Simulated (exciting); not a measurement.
## KRh: 6 runs along one coordinate

System: KRh (Pm-3m, 2 atoms in the cell).
Method: Kohn-Sham DFT of a periodic cell, PBE, all-electron LAPW+lo, shipped species files, no spin polarisation (exciting sodium).

The 6 runs differ only in the geometry, by an even scaling of the cell at fixed fractional positions. The structure was built on a prototype by a generator; it need not be a known phase.

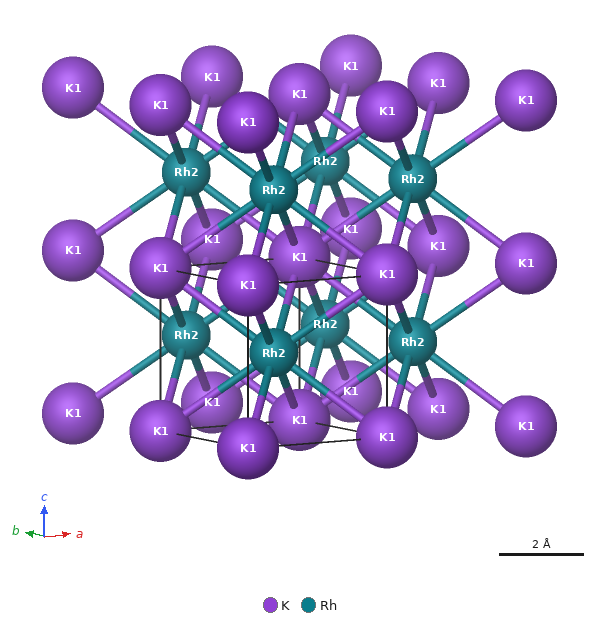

Figure 1. The structure of run 4 (ball-and-stick view of the cell of the calculation, repeated 2 × 2 × 2, seen at an oblique angle; atoms are numbered from 1 in the order of the input). An atom can appear more than once, as a periodic image.

## Input of run 4
```
<input>
  <title>KRh</title>
  <structure speciespath="./" tshift="false">
    <crystal scale="1">
      <basevect>7.469384458101 0.000000000000 0.000000000000</basevect>
      <basevect>0.000000000000 7.469384458101 0.000000000000</basevect>
      <basevect>0.000000000000 0.000000000000 7.469384458101</basevect>
    </crystal>
    <species speciesfile="K.xml" rmt="2.2">
      <atom coord="0.000000000000 0.000000000000 0.000000000000"/>
    </species>
    <species speciesfile="Rh.xml" rmt="2.3">
      <atom coord="0.500000000000 0.500000000000 0.500000000000"/>
    </species>
  </structure>
  <groundstate do="fromscratch" ngridk="7 7 7" rgkmax="8.6" gmaxvr="14" lmaxapw="10" lmaxmat="10" lmaxvr="8" xctype="GGA_PBE" stype="Fermi Dirac" swidth="0.00183747" nempty="14" ValenceRelativity="iora*" epsengy="1e-05" epspot="1e-05" maxscl="60" outputlevel="normal"/>
</input>
```

Command:
```bash
OMP_NUM_THREADS=1 exciting_smp
```

Run 5 has the same physical settings and fractional positions; its lattice vectors (Å) are:
```
   3.978295    0.000000    0.000000
   0.000000    3.978295    0.000000
   0.000000    0.000000    3.978295
```

## Results, with one run withheld

```tsv
run	volume per atom (Å³)	free energy per atom, from the lowest run given (meV)
1	28.455	0.00
2	29.666	22.14
3	30.271	34.59
4	30.876	47.74
5	31.482	?
6	32.087	75.43
```

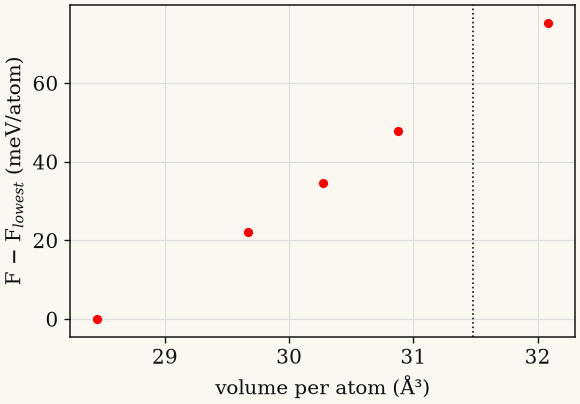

Figure 2. Free energy per atom of the runs given; the dotted line marks run 5.

What should run 5 give?

A cubic polynomial in V^(−2/3) (the Birch–Murnaghan form), fitted to the 5 runs given, misses them by at most 0.01 meV per atom. With x = V^(−2/3) − 0.10305 Å⁻², it reads F = 33.716 − 9296.5 x + 2.9352e+05 x² + 5.6101e+06 x³ (meV per atom). At run 5 it gives 61.41 meV per atom, and the run itself gives 61.52. The fit has no minimum inside this range.

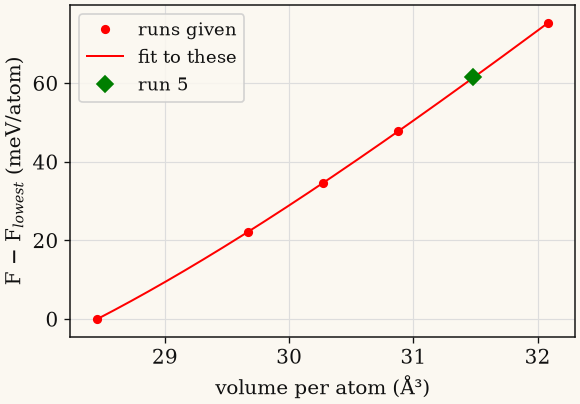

Figure 3. The fit and the withheld run.

## Some lines of the output (run 5)
```
[...]
 Fermi energy                               :         0.09828901
 DOS at Fermi energy (states/Ha/cell)       :       137.42084684
 Absolute change in total energy   (target) :  0.332476E-04  ( 0.100000E-04)
 Total energy                               :     -5387.29795058
 DOS at Fermi energy (states/Ha/cell)       :       137.42106881
 Absolute change in total energy   (target) :  0.159114E-04  ( 0.100000E-04)
 Total energy                               :     -5387.29795227
 DOS at Fermi energy (states/Ha/cell)       :       137.42104896
 Absolute change in total energy   (target) :  0.169181E-05  ( 0.100000E-04)
 Total energy                               :     -5387.29795089
 DOS at Fermi energy (states/Ha/cell)       :       137.42106613
 Absolute change in total energy   (target) :  0.138505E-05  ( 0.100000E-04)
 Total energy                               :     -5387.29795040
 DOS at Fermi energy (states/Ha/cell)       :       137.42106858
```

Wall-clock times with 2 atoms in the input: PBE equation of state (5 runs), 83 s to 2.6 min each; PBE single point, 3.7 min. They ran on one thread of Arm Neoverse V2. The times give a sense of scale, and aren't a controlled comparison. The hosts were shared with other jobs.
